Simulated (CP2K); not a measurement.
**UPBE/DZVP-MOLOPT-SR-GTH (core potential) run of GeH3 (SMILES [GeH3])**

Aim: the energy change on altering one bond length of GeH3 at UPBE/DZVP-MOLOPT-SR-GTH (core potential), from 2 runs. 

The calculation is run with CP2K 2026.2.

## Step 1: Starting point

GeH3: 4 atoms, total charge 0, spin state doublet. As SMILES, `[GeH3]`. The shape is that of a PBE0-D4/def2-TZVP optimisation.

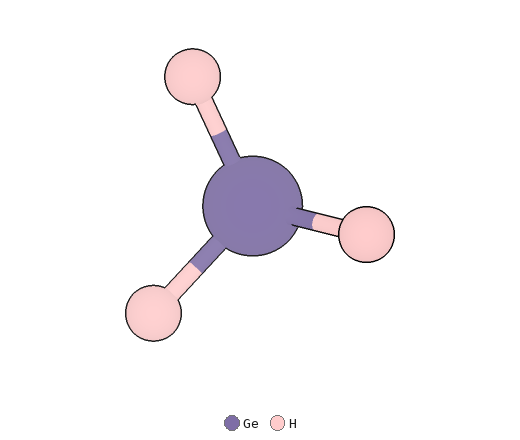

Viewed from a chosen angle; germanium purple, hydrogen pink.

## Step 2: The energy at UPBE/DZVP-MOLOPT-SR-GTH (core potential)

The input, run.inp:

```
&GLOBAL
   PROJECT run
   RUN_TYPE ENERGY
   PRINT_LEVEL MEDIUM
&END GLOBAL

&FORCE_EVAL
   METHOD QS
   &DFT
      BASIS_SET_FILE_NAME BASIS_MOLOPT
      POTENTIAL_FILE_NAME GTH_POTENTIALS
      MULTIPLICITY 2
      UKS T
      &QS
         METHOD GPW
         EPS_DEFAULT 1.0E-10
      &END QS
      &MGRID
         CUTOFF 400
         REL_CUTOFF 50
         NGRIDS 4
      &END MGRID
      &POISSON
         PERIODIC NONE
         POISSON_SOLVER MULTIPOLE
      &END POISSON
      &SCF
         SCF_GUESS ATOMIC
         EPS_SCF 1.0E-06
         MAX_SCF 40
         &OT
            MINIMIZER DIIS
            PRECONDITIONER FULL_ALL
         &END OT
         &OUTER_SCF
            EPS_SCF 1.0E-06
            MAX_SCF 6
         &END OUTER_SCF
      &END SCF
      &XC
         &XC_FUNCTIONAL PBE
         &END XC_FUNCTIONAL
      &END XC
      &PRINT
         &MOMENTS
            PERIODIC F
            REFERENCE COM
            MAX_MOMENT 1
         &END MOMENTS
         &MO_CUBES
            NLUMO 3
            NHOMO -1
            WRITE_CUBE F
         &END MO_CUBES
         &HIRSHFELD OFF
         &END HIRSHFELD
      &END PRINT
   &END DFT
   &SUBSYS
      &CELL
         ABC 8.9 9.4 8.8
         PERIODIC NONE
      &END CELL
      &COORD
         Ge     4.578500     4.565950     4.025850
         H      5.418900     4.801450     5.293550
         H      3.481100     3.515950     4.275150
         H      3.977100     5.884050     3.506450
      &END COORD
      &KIND Ge
         BASIS_SET DZVP-MOLOPT-SR-GTH-q4
         POTENTIAL GTH-PBE-q4
      &END KIND
      &KIND H
         BASIS_SET DZVP-MOLOPT-SR-GTH-q1
         POTENTIAL GTH-PBE-q1
      &END KIND
   &END SUBSYS
&END FORCE_EVAL
```

Run with:

```bash
OMP_NUM_THREADS=1 cp2k.psmp run.inp > run.out
```

What it wrote:

```text
CP2K| version string:                                       CP2K version 2026.2
[...]
 GLOBAL| Method name                                                        CP2K
[...]
 GLOBAL| Run type                                                         ENERGY
[...]
 DFT| Spin unrestricted (spin-polarized) Kohn-Sham calculation               UKS
 DFT| Multiplicity                                                             2
[...]
 DFT| Charge                                                                   0
[...]
 FUNCTIONAL| PBE:
 QS| Method:                                                                 GPW
[...]
 QS| Density cutoff [a.u.]:                                                200.0
[...]
 QS| Relative density cutoff [a.u.]:                                        25.0
[...]
                             - Atoms:                                          4
[...]
                             - Spherical basis functions:                     28
[...]
 Number of electrons:                                                          4
[...]
     1 OT DIIS     0.15E+00    2.2     0.18064705        -4.6905256983 -4.69E+00
[...]
    23 OT DIIS     0.15E+00    2.2     0.00000059        -5.5987775430 -7.63E-11
  *** SCF run converged in    23 steps ***
[...]
  Overlap energy of the core charge distribution:               0.00000181509916
  Self energy of the core charge distribution:                -12.58978607731567
  Core Hamiltonian energy:                                      3.43864935149955
  Hartree energy:                                               5.71713861068611
  Exchange-correlation energy:                                 -2.16478124301519
  Total energy:                                                -5.59877754304605
[...]
                     Mulliken Population Analysis
 #  Atom  Element  Kind  Atomic population (alpha,beta) Net charge  Spin moment
       1     Ge       1         2.572755     1.654323    -0.227079     0.918432
       2     H        2         0.475668     0.448501     0.075831     0.027166
       3     H        2         0.475755     0.448559     0.075686     0.027196
       4     H        2         0.475822     0.448616     0.075561     0.027206
 # Total charge and spin        4.000000     3.000000     0.000000     1.000000
[...]
  Dipole moment [Debye]
    X= -0.3008914E-01 Y=  0.1751001E-01 Z=  0.4100469E-01  Total=      0.0537898
[...]
 HOMO - LUMO gap [eV] :    4.975504
 ENERGY| Total FORCE_EVAL ( QS ) energy [hartree]             -5.598777543046046
[...]
```

Run time: 55 s. Hardware: 1 thread of Intel Xeon Platinum 8223CL at 3.00GHz (Skylake/Cascade Lake), shared host; peak memory 0.87 GiB.

## Step 3: The distorted shape

The input, mol.inp:

```
&GLOBAL
    PROJECT_NAME mol
    RUN_TYPE ENERGY
    PRINT_LEVEL MEDIUM
&END

&FORCE_EVAL
    METHOD Quickstep
    &DFT
        BASIS_SET_FILE_NAME BASIS_MOLOPT
        POTENTIAL_FILE_NAME GTH_POTENTIALS
        MULTIPLICITY 2
        UKS T
        &QS
            METHOD GPW
            EPS_DEFAULT 1.0E-10
        &END
        &MGRID
            CUTOFF 400
            REL_CUTOFF 50
            NGRIDS 4
        &END
        &POISSON
            PERIODIC NONE
            POISSON_SOLVER MULTIPOLE
        &END
        &SCF
            SCF_GUESS ATOMIC
            EPS_SCF 1.0E-06
            MAX_SCF 50
            &OT
                MINIMIZER DIIS
                PRECONDITIONER FULL_ALL
            &END
            &OUTER_SCF
                EPS_SCF 1.0E-06
                MAX_SCF 8
            &END
        &END
        &XC
            &XC_FUNCTIONAL PBE
            &END
        &END
        &PRINT
            &MOMENTS
                PERIODIC F
                REFERENCE COM
                MAX_MOMENT 1
            &END
            &MO_CUBES
                NLUMO 1
                NHOMO -1
                WRITE_CUBE F
            &END
            &HIRSHFELD OFF
            &END
        &END
    &END
    &SUBSYS
        &CELL
            ABC 8.9 9.6 8.9
            PERIODIC NONE
        &END
        &COORD
            Ge     0.304821    -0.323639    -0.171480
            H      1.145221    -0.088139     1.096220
            H     -0.792579    -1.373639     0.077820
            H     -0.386800     1.192200    -0.768800
        &END
        &TOPOLOGY
            &CENTER_COORDINATES
            &END
        &END
        &KIND Ge
            BASIS_SET DZVP-MOLOPT-SR-GTH-q4
            POTENTIAL GTH-PBE-q4
        &END
        &KIND H
            BASIS_SET DZVP-MOLOPT-SR-GTH-q1
            POTENTIAL GTH-PBE-q1
        &END
    &END
&END
```

Run with:

```bash
OMP_NUM_THREADS=1 cp2k.psmp mol.inp > mol.out
```

What it wrote:

```text
CP2K| version string:                                       CP2K version 2026.2
[...]
 GLOBAL| Method name                                                        CP2K
[...]
 GLOBAL| Run type                                                         ENERGY
[...]
 DFT| Spin unrestricted (spin-polarized) Kohn-Sham calculation               UKS
 DFT| Multiplicity                                                             2
[...]
 DFT| Charge                                                                   0
[...]
 FUNCTIONAL| PBE:
 QS| Method:                                                                 GPW
[...]
 QS| Density cutoff [a.u.]:                                                200.0
[...]
 QS| Relative density cutoff [a.u.]:                                        25.0
[...]
                             - Atoms:                                          4
[...]
                             - Spherical basis functions:                     28
[...]
 Number of electrons:                                                          4
[...]
     1 OT DIIS     0.15E+00    2.2     0.18610339        -4.5917885120 -4.59E+00
[...]
    25 OT DIIS     0.15E+00    2.1     0.00000087        -5.5854452846 -1.31E-10
  *** SCF run converged in    25 steps ***
[...]
  Overlap energy of the core charge distribution:               0.00000121755590
  Self energy of the core charge distribution:                -12.58978607731567
  Core Hamiltonian energy:                                      3.36536331185590
  Hartree energy:                                               5.76974393028045
  Exchange-correlation energy:                                 -2.13076766696237
  Total energy:                                                -5.58544528458579
[...]
                     Mulliken Population Analysis
 #  Atom  Element  Kind  Atomic population (alpha,beta) Net charge  Spin moment
       1     Ge       1         2.585818     1.688217    -0.274035     0.897600
       2     H        2         0.477318     0.444718     0.077964     0.032600
       3     H        2         0.477428     0.444795     0.077778     0.032633
       4     H        2         0.459436     0.422269     0.118294     0.037167
 # Total charge and spin        4.000000     3.000000    -0.000000     1.000000
[...]
  Dipole moment [Debye]
    X= -0.2393298E-01 Y= -0.5663152E-01 Z=  0.1239330E+00  Total=      0.1383449
[...]
 HOMO - LUMO gap [eV] :    4.380728
 ENERGY| Total FORCE_EVAL ( QS ) energy [hartree]             -5.585445284585795
[...]
```

Wall time 59 s (1 thread of Intel Xeon Platinum 8223CL at 3.00GHz (Skylake/Cascade Lake), shared host); peak memory 0.87 GiB.

## Step 4: Results

At UPBE/DZVP-MOLOPT-SR-GTH (core potential):

| quantity | value |
| --- | --- |
| first shape: total energy | -5.59878 Eh |
| first shape: dipole moment | 0.05 D |
| first shape: HOMO energy (highest over α and β) | -4.91 eV |
| first shape: LUMO energy (lowest over α and β) | -3.04 eV |
| first shape: ⟨S²⟩ | 0.752 |
| distorted shape: total energy | -5.58545 Eh |
| distorted shape: dipole moment | 0.14 D |
| distorted shape: HOMO energy (highest over α and β) | -4.94 eV |
| distorted shape: LUMO energy (lowest over α and β) | -3.13 eV |
| distorted shape: ⟨S²⟩ | 0.752 |
| energy change with the Ge1–H4 bond stretched from 1.539 to 1.770 Å | 0.363 eV |

With the Ge1–H4 bond stretched from 1.539 to 1.770 Å the energy rises by 0.36 eV (35.0 kJ/mol). The first shape isn't relaxed at this level, so the change isn't measured from a minimum.
